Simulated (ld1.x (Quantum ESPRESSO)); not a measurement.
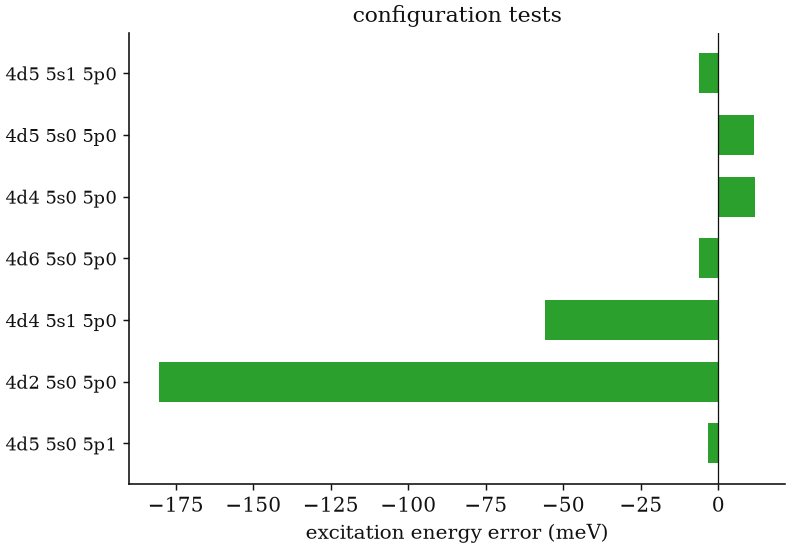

Fig. 1: Errors, all-electron minus pseudo, of the energies of valence configurations relative to the unpolarised reference 4d5.5 5s0.5 5p0.

- Worst configuration: 4d2 5s0 5p0 (charge +4): the error is -180 meV on an all-electron energy of +88.57 eV relative to the reference, or 0.2 %.
- Errors in meV: 4d5 5s1 5p0: -6.2; 4d5 5s0 5p0: +12; 4d4 5s0 5p0: +12; 4d6 5s0 5p0: -6.3; 4d4 5s1 5p0: -56; 4d2 5s0 5p0: -180; 4d5 5s0 5p1: -3.4.
- Configurations within 10 meV and within 50 meV: 3 and 5 of 7. The potential isn't sound: its ghost test gives ghost states below the valence levels: s at -58.2 eV, p at -11.9 eV.

## Run report: Mo, pseudopotential generation (part 1 of 2)

Molybdenum (Mo, Z = 42), core [Kr], reference valence 4d5.5 5s0.5 5p0, valence charge 6. Computed at this level: TM potential, PW91, scalar-relativistic, made with ld1.x (Quantum ESPRESSO) 7.5.

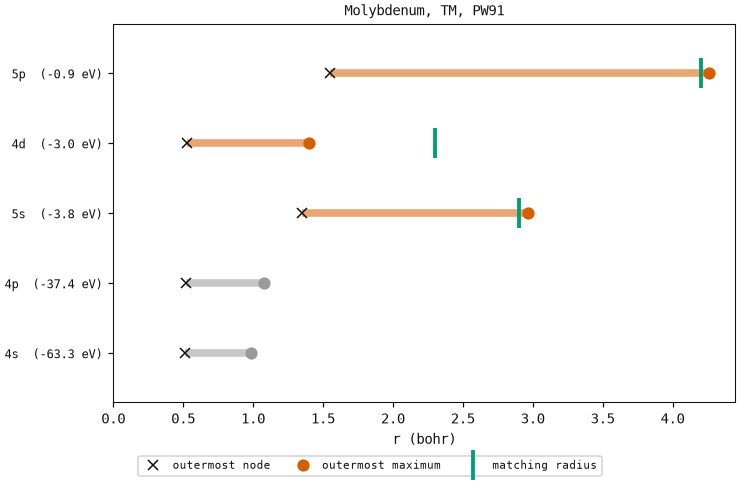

Fig. 2: Outer shells of the all-electron reference atom: each bar runs from the outermost node (or the nucleus) to the outermost maximum of u(r); the tick is the radius chosen for the pseudo-wave. Shells without a tick have no pseudo-wave of their own. Levels, nodes and maxima are from ld1.x, scalar-relativistic.

- Radii against the shells: 5s: 2.90 bohr, between node and maximum; 4d: 2.30 bohr, outside the maximum; 5p: 4.20 bohr, between node and maximum.

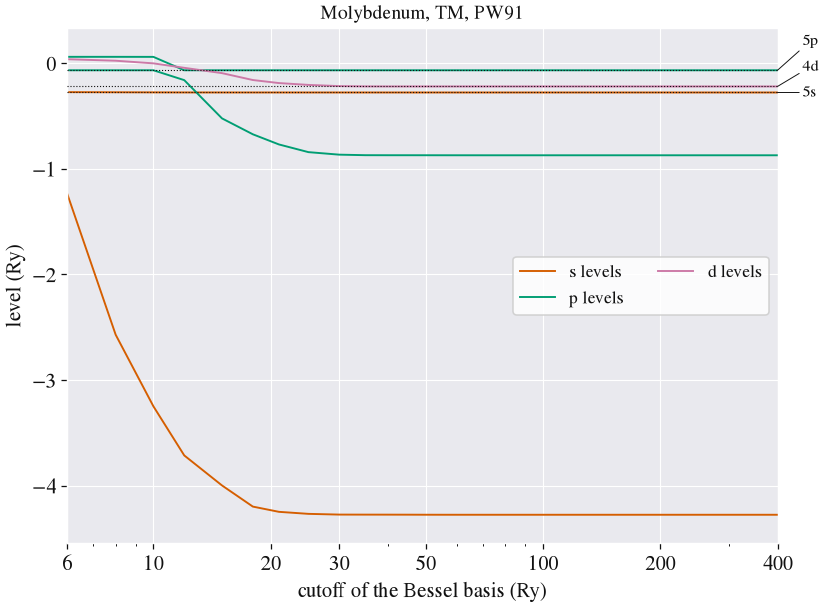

Fig. 3: The pseudo-atom Hamiltonian at the reference potential is diagonalised in spherical Bessel functions (20 bohr box) up to the cutoff. Curves: the lowest levels of each channel that holds a bound state. Dotted lines: the all-electron valence levels.

- Ghost states: below the valence levels: s at -58.2 eV, p at -11.9 eV. A ghost is a state of the pseudo-atom that lies below a valence level of its channel, or is bound in a channel without one, and matches no all-electron valence level; bound levels above the valence ones can be real empty states. In Ry: s -4.28, p -0.87.
- Onset of the ghost: the lowest s curve lies clearly below the lowest valence level of its channel already at the lowest cutoff, 6 Ry, and ends at -4.28 Ry.
- All-electron valence levels: 5s: -0.28 Ry; 5p: -0.07 Ry; 4d: -0.22 Ry.

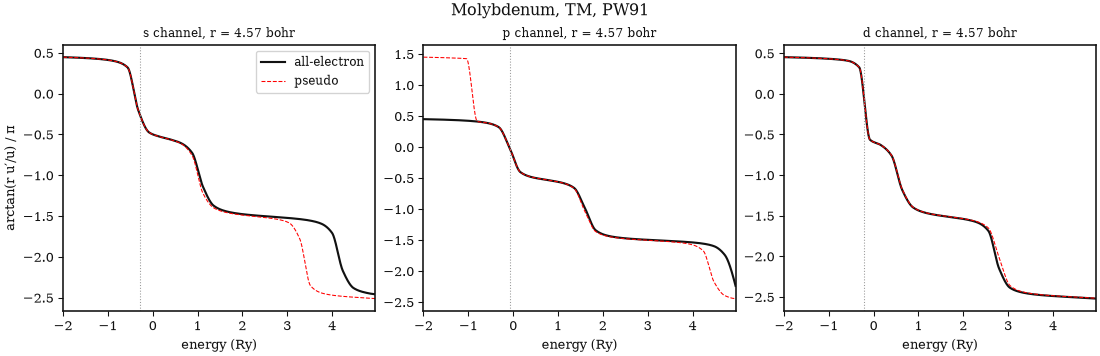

Fig. 4: Unwrapped phase arctan(r u′/u) in units of π against energy, all-electron (solid) and pseudo (dashed); the pseudo phase is matched to the all-electron one at the reference energy. Here u = r R(r). A near-vertical step is a level narrower than the spacing of the points behind the curves. The dotted line marks the reference energy of the channel.

- Ghost states: Going away from the reference energies, the phases part by more than π/2 in: s at about 3.4 Ry (above its reference energy, pseudo phase lower); p at about 4.4 Ry (above its reference energy, pseudo phase lower); p at about -0.9 Ry (below its reference energy, pseudo phase higher, at the flagged ghost). Such a step is either a state that only one of the two atoms has or an ordinary level shifted in energy. The separate test gives: ghost states below the valence levels: s at -58.2 eV, p at -11.9 eV. The other bound ghosts lie below the range of the plot.
- Range over which the phases agree within 0.05 rad: s: up to about 0.8 Ry; p: between about -0.9 and 1.4 Ry; d: up to about 2.4 Ry.

Input and output of the run follow.

**The input**
```
 &input
   title='Mo', zed=42., rel=1, dft='PW91', iswitch=3,
   config='[Kr] 4d5.5 5s0.5 5p0',
   nld=3, rlderiv=4.55, eminld=-2.0, emaxld=5.0, deld=0.02
 /
 &inputp
   pseudotype=2, tm=.true., lloc=2,
   nlcc=.false.,
   file_pseudopw='Mo.UPF', file_wfcaegen='ae.wfc', file_wfcncgen='nc.wfc', file_beta='beta', file_chi='chi'
 /
3
5S  1  0   0.50   0.00  2.90  2.90  0.0
5P  2  1   0.00   0.00  4.20  4.20  0.0
4D  3  2   5.50   0.00  2.30  2.30  0.0
 &test
   configts(1)='4d5.5 5s0.5 5p0'
 /
```

**Input of the test run**
```
 &input
   title='Mo', zed=42., rel=1, dft='PW91', iswitch=2,
   config='[Kr] 4d5.5 5s0.5 5p0'
 /
 &test
   file_pseudo='Mo.UPF', nconf=8,
   configts(1)='4d5.5 5s0.5 5p0',
   configts(2)='4d5 5s1 5p0',
   configts(3)='4d5 5s0 5p0',
   configts(4)='4d4 5s0 5p0',
   configts(5)='4d6 5s0 5p0',
   configts(6)='4d4 5s1 5p0',
   configts(7)='4d2 5s0 5p0',
   configts(8)='4d5 5s0 5p1'
 /
```

Run as:
```bash
ld1.x < Mo.in > Mo.out
```

**The program's output**
```
     Program LD1 v.7.5
     --------------------------- All-electron run ----------------------------

     Mo
     scalar relativistic calculation

     atomic number is 42.00
     dft =PW91   lsd =0 sic =0 latt =0  beta=0.20 tr2=1.0E-14
     Exchange-correlation= PW91
                           (   1   4   2   2   0   0   0)
     mesh =1229 r(mesh) = 100.71859 a.u. xmin = -7.00 dx = 0.01250
     1 Ry =  13.60569312 eV, c = 137.03599908

     n l     nl                  e(Ry)          e(Ha)          e(eV)
     1 0     1S 1( 2.00)     -1457.0685      -728.5343    -19824.4271
     2 0     2S 1( 2.00)      -205.7154      -102.8577     -2798.9003
     2 1     2P 1( 6.00)      -183.9161       -91.9580     -2502.3055
     3 0     3S 1( 2.00)       -34.9376       -17.4688      -475.3506
     3 1     3P 1( 6.00)       -27.7932       -13.8966      -378.1457
     4 0     4S 1( 2.00)        -4.6491        -2.3245       -63.2536
     4 1     4P 1( 6.00)        -2.7516        -1.3758       -37.4377
     3 2     3D 1(10.00)       -16.1629        -8.0815      -219.9079
     4 2     4D 1( 5.50)        -0.2215        -0.1107        -3.0136
     5 0     5S 1( 0.50)        -0.2787        -0.1393        -3.7916
     5 1     5P 1( 0.00)        -0.0683        -0.0342        -0.9295

     final scf error:  3.8E-15 reached in  34 iterations

     Etot =   -8098.633995 Ry,   -4049.316998 Ha, -110187.528853 eV

     Ekin =    8350.265994 Ry,    4175.132997 Ha,  113611.156609 eV
     Encl =  -19519.689582 Ry,   -9759.844791 Ha, -265578.906309 eV
     Eh   =    3319.256628 Ry,    1659.628314 Ha,   45160.787074 eV
     Exc  =    -248.467035 Ry,    -124.233517 Ha,   -3380.566227 eV

     normalization and overlap integrals

     s(1S/1S) =  1.000000  <r> =   0.0352  <r2> =    0.0017  r(max) =   0.0229
     s(2S/2S) =  1.000000  <r> =   0.1537  <r2> =    0.0279  r(max) =   0.1303
     s(2P/2P) =  1.000000  <r> =   0.1339  <r2> =    0.0219  r(max) =   0.1041
     s(3S/3S) =  1.000000  <r> =   0.4289  <r2> =    0.2108  r(max) =   0.3819
     s(3P/3P) =  1.000000  <r> =   0.4306  <r2> =    0.2158  r(max) =   0.3771
     s(4S/4S) =  1.000000  <r> =   1.1084  <r2> =    1.3943  r(max) =   0.9874
     s(4P/4P) =  1.000000  <r> =   1.2408  <r2> =    1.7698  r(max) =   1.0777
     s(3D/3D) =  1.000000  <r> =   0.4153  <r2> =    0.2074  r(max) =   0.3206
     s(4D/4D) =  1.000000  <r> =   2.0783  <r2> =    5.5708  r(max) =   1.4012
     s(5S/5S) =  1.000000  <r> =   3.6778  <r2> =   15.6908  r(max) =   2.9663
     s(5P/5P) =  1.000000  <r> =   5.7024  <r2> =   38.4978  r(max) =   4.2624

     ------------------------ End of All-electron run ------------------------

     --------------------- Generating NC pseudopotential ---------------------

      Generating local pot.: lloc=2, matching radius rcloc =   2.3000

      Wfc   5S  rcut= 2.893  Using Troullier-Martins method

      Wfc   5P  rcut= 4.209  Using Troullier-Martins method

     ------------------- End of pseudopotential generation -------------------

     --------------------------- All-electron run ----------------------------

     Mo
     scalar relativistic calculation

     atomic number is 42.00
     dft =PW91   lsd =0 sic =0 latt =0  beta=0.20 tr2=1.0E-14
     Exchange-correlation= PW91
                           (   1   4   2   2   0   0   0)
     mesh =1229 r(mesh) = 100.71859 a.u. xmin = -7.00 dx = 0.01250
     1 Ry =  13.60569312 eV, c = 137.03599908

     n l     nl                  e(Ry)          e(Ha)          e(eV)
     1 0     1S 1( 2.00)     -1457.0685      -728.5343    -19824.4271
     2 0     2S 1( 2.00)      -205.7154      -102.8577     -2798.9003
     2 1     2P 1( 6.00)      -183.9161       -91.9580     -2502.3055
     3 0     3S 1( 2.00)       -34.9376       -17.4688      -475.3506
     3 1     3P 1( 6.00)       -27.7932       -13.8966      -378.1457
     4 0     4S 1( 2.00)        -4.6491        -2.3245       -63.2536
     4 1     4P 1( 6.00)        -2.7516        -1.3758       -37.4377
     3 2     3D 1(10.00)       -16.1629        -8.0815      -219.9079
     4 2     4D 1( 5.50)        -0.2215        -0.1107        -3.0136
     5 0     5S 1( 0.50)        -0.2787        -0.1393        -3.7916
     5 1     5P 1( 0.00)        -0.0683        -0.0342        -0.9295

     final scf error:  3.8E-15 reached in  34 iterations

     Etot =   -8098.633995 Ry,   -4049.316998 Ha, -110187.528853 eV

     Ekin =    8350.265994 Ry,    4175.132997 Ha,  113611.156609 eV
     Encl =  -19519.689582 Ry,   -9759.844791 Ha, -265578.906309 eV
     Eh   =    3319.256628 Ry,    1659.628314 Ha,   45160.787074 eV
     Exc  =    -248.467035 Ry,    -124.233517 Ha,   -3380.566227 eV

     normalization and overlap integrals

     s(1S/1S) =  1.000000  <r> =   0.0352  <r2> =    0.0017  r(max) =   0.0229
     s(2S/2S) =  1.000000  <r> =   0.1537  <r2> =    0.0279  r(max) =   0.1303
     s(2P/2P) =  1.000000  <r> =   0.1339  <r2> =    0.0219  r(max) =   0.1041
     s(3S/3S) =  1.000000  <r> =   0.4289  <r2> =    0.2108  r(max) =   0.3819
     s(3P/3P) =  1.000000  <r> =   0.4306  <r2> =    0.2158  r(max) =   0.3771
     s(4S/4S) =  1.000000  <r> =   1.1084  <r2> =    1.3943  r(max) =   0.9874
     s(4P/4P) =  1.000000  <r> =   1.2408  <r2> =    1.7698  r(max) =   1.0777
     s(3D/3D) =  1.000000  <r> =   0.4153  <r2> =    0.2074  r(max) =   0.3206
     s(4D/4D) =  1.000000  <r> =   2.0783  <r2> =    5.5708  r(max) =   1.4012
     s(5S/5S) =  1.000000  <r> =   3.6778  <r2> =   15.6908  r(max) =   2.9663
     s(5P/5P) =  1.000000  <r> =   5.7024  <r2> =   38.4978  r(max) =   4.2624

     ------------------------ End of All-electron run ------------------------

     Computing logarithmic derivative in   4.56583
     Message from routine run_pseudo:
     Warning: convergence not achieved
     Computing logarithmic derivative in   4.56583
     Computing the partial wave expansion
     R is outside the sphere for l=    0 j= 0.00
     R is outside the sphere for l=    1 j= 0.00
       no projector for channel:   2

     ---------------------- Testing the pseudopotential ----------------------

     Mo
     scalar relativistic calculation

     atomic number is 42.00   valence charge is  6.00
     dft =PW91   lsd =0 sic =0 latt =0  beta=0.20 tr2=1.0E-14
     mesh =1229 r(mesh) = 100.71859 xmin = -7.00 dx = 0.01250

     n l     nl             e AE (Ry)        e PS (Ry)    De AE-PS (Ry)
     3 2     4D   1( 5.50)       -0.22150       -0.22150        0.00000
     1 0     5S   1( 0.50)       -0.27868       -0.27868        0.00000
     2 1     5P   1( 0.00)       -0.06832       -0.06832        0.00000

     eps = 3.9E-11  iter =201

     Etot =   -8098.633995 Ry,   -4049.316998 Ha, -110187.528853 eV
     Etotps =   -15.338097 Ry,      -7.669048 Ha,    -208.685440 eV

     Ekin =      18.394624 Ry,       9.197312 Ha,     250.271606 eV
     Encl =     -45.177609 Ry,     -22.588805 Ha,    -614.672686 eV
     Ehrt =      15.091757 Ry,       7.545879 Ha,     205.333816 eV
     Ecxc =      -3.798335 Ry,      -1.899168 Ha,     -51.678985 eV
     Epseu=       0.151467 Ry,       0.075733 Ha,       2.060810 eV

     ---------------------- End of pseudopotential test ----------------------
```

**Output of the test run (extracts)**
```
     ---------------------- Testing the pseudopotential ----------------------

     Mo
     scalar relativistic calculation

     atomic number is 42.00   valence charge is  6.00
     dft =PW91   lsd =0 sic =0 latt =0  beta=0.20 tr2=1.0E-14
     mesh =1229 r(mesh) = 100.71859 xmin = -7.00 dx = 0.01250

     n l     nl             e AE (Ry)        e PS (Ry)    De AE-PS (Ry)
     3 2     4D   1( 5.50)       -0.22150       -0.22150        0.00000
     1 0     5S   1( 0.50)       -0.27868       -0.27868        0.00000
     2 1     5P   1( 0.00)       -0.06832       -0.06832        0.00000

     eps = 4.4E-10  iter =201

     Etot =   -8098.633995 Ry,   -4049.316998 Ha, -110187.528853 eV
     Etotps =   -15.338097 Ry,      -7.669048 Ha,    -208.685440 eV

     Ekin =      18.394624 Ry,       9.197312 Ha,     250.271606 eV
     Encl =     -45.177609 Ry,     -22.588805 Ha,    -614.672686 eV
     Ehrt =      15.091757 Ry,       7.545879 Ha,     205.333816 eV
     Ecxc =      -3.798335 Ry,      -1.899168 Ha,     -51.678985 eV
     Epseu=       0.151467 Ry,       0.075733 Ha,       2.060810 eV

     ---------------------- End of pseudopotential test ----------------------

     ---------------------- Testing the pseudopotential ----------------------

     Mo
     scalar relativistic calculation

     atomic number is 42.00   valence charge is  6.00
     dft =PW91   lsd =0 sic =0 latt =0  beta=0.20 tr2=1.0E-14
     mesh =1229 r(mesh) = 100.71859 xmin = -7.00 dx = 0.01250

     n l     nl             e AE (Ry)        e PS (Ry)    De AE-PS (Ry)
     3 2     4D   1( 5.00)       -0.27934       -0.28088        0.00154
     1 0     5S   1( 1.00)       -0.30415       -0.30347       -0.00069
     2 1     5P   1( 0.00)       -0.08014       -0.07951       -0.00063

     eps = 1.6E-10  iter =201

     Etot =   -8098.654655 Ry,   -4049.327327 Ha, -110187.809942 eV
     Etotps =   -15.358301 Ry,      -7.679150 Ha,    -208.960327 eV
     dEtot_ae =      -0.020660 Ry
     dEtot_ps =      -0.020204 Ry,   Delta E=      -0.000456 Ry

     Ekin =      17.619043 Ry,       8.809522 Ha,     239.719299 eV
     Encl =     -44.329718 Ry,     -22.164859 Ha,    -603.136541 eV
     Ehrt =      14.736761 Ry,       7.368380 Ha,     200.503843 eV
     Ecxc =      -3.710033 Ry,      -1.855017 Ha,     -50.477576 eV
     Epseu=       0.325647 Ry,       0.162823 Ha,       4.430647 eV

     ---------------------- End of pseudopotential test ----------------------

     ---------------------- Testing the pseudopotential ----------------------

     Mo
     scalar relativistic calculation

     atomic number is 42.00   valence charge is  6.00
     dft =PW91   lsd =0 sic =0 latt =0  beta=0.20 tr2=1.0E-14
     mesh =1229 r(mesh) = 100.71859 xmin = -7.00 dx = 0.01250

     n l     nl             e AE (Ry)        e PS (Ry)    De AE-PS (Ry)
     3 2     4D   1( 5.00)       -0.76967       -0.76817       -0.00150
     1 0     5S   1( 0.00)       -0.72656       -0.72323       -0.00334
     2 1     5P   1( 0.00)       -0.43998       -0.43998        0.00000

     eps = 7.1E-15  iter = 15

     Etot =   -8098.144315 Ry,   -4049.072157 Ha, -110180.866414 eV
     Etotps =   -14.849269 Ry,      -7.424634 Ha,    -202.034592 eV
     dEtot_ae =       0.489680 Ry
     dEtot_ps =       0.488828 Ry,   Delta E=       0.000852 Ry

     Ekin =      18.306962 Ry,       9.153481 Ha,     249.078910 eV
     Encl =     -41.739248 Ry,     -20.869624 Ha,    -567.891396 eV
     Ehrt =      12.004106 Ry,       6.002053 Ha,     163.324189 eV
     Ecxc =      -3.421090 Ry,      -1.710545 Ha,     -46.546295 eV

     ---------------------- End of pseudopotential test ----------------------

     ---------------------- Testing the pseudopotential ----------------------

     Mo
     scalar relativistic calculation

     atomic number is 42.00   valence charge is  6.00
     dft =PW91   lsd =0 sic =0 latt =0  beta=0.20 tr2=1.0E-14
     mesh =1229 r(mesh) = 100.71859 xmin = -7.00 dx = 0.01250

     n l     nl             e AE (Ry)        e PS (Ry)    De AE-PS (Ry)
     3 2     4D   1( 4.00)       -1.53535       -1.53769        0.00235
     1 0     5S   1( 0.00)       -1.30683       -1.29605       -0.01077  !
     2 1     5P   1( 0.00)       -0.94102       -0.94102        0.00000

     eps = 6.6E-15  iter = 24

     Etot =   -8097.003478 Ry,   -4048.501739 Ha, -110165.344532 eV
     Etotps =   -13.708457 Ry,      -6.854229 Ha,    -186.513060 eV
     dEtot_ae =       1.630518 Ry
     dEtot_ps =       1.629640 Ry,   Delta E=       0.000878 Ry

     Ekin =      16.554047 Ry,       8.277024 Ha,     225.229289 eV
     Encl =     -35.834999 Ry,     -17.917499 Ha,    -487.559999 eV
     Ehrt =       8.365811 Ry,       4.182905 Ha,     113.822651 eV
     Ecxc =      -2.793316 Ry,      -1.396658 Ha,     -38.005001 eV

     ---------------------- End of pseudopotential test ----------------------

     ---------------------- Testing the pseudopotential ----------------------

     Mo
     scalar relativistic calculation

     atomic number is 42.00   valence charge is  6.00
     dft =PW91   lsd =0 sic =0 latt =0  beta=0.20 tr2=1.0E-14
     mesh =1229 r(mesh) = 100.71859 xmin = -7.00 dx = 0.01250

     n l     nl             e AE (Ry)        e PS (Ry)    De AE-PS (Ry)
     3 2     4D   1( 6.00)       -0.17291       -0.17234       -0.00057
     1 0     5S   1( 0.00)       -0.25687       -0.25779        0.00092
     2 1     5P   1( 0.00)       -0.05923       -0.05982        0.00059

     eps = 5.3E-15  iter = 17

     Etot =   -8098.598545 Ry,   -4049.299272 Ha, -110187.046524 eV
     Etotps =   -15.302182 Ry,      -7.651091 Ha,    -208.196796 eV
     dEtot_ae =       0.035451 Ry
     dEtot_ps =       0.035915 Ry,   Delta E=      -0.000464 Ry

     Ekin =      19.057268 Ry,       9.528634 Ha,     259.287346 eV
     Encl =     -45.884822 Ry,     -22.942411 Ha,    -624.294809 eV
     Ehrt =      15.401192 Ry,       7.700596 Ha,     209.543887 eV
     Ecxc =      -3.875820 Ry,      -1.937910 Ha,     -52.733221 eV

     ---------------------- End of pseudopotential test ----------------------
```

(Continued in part 2.) Outcome of the run: generated, with a ghost state.

Cost: the run behind this took 3.3 s on one thread (processor not recorded).
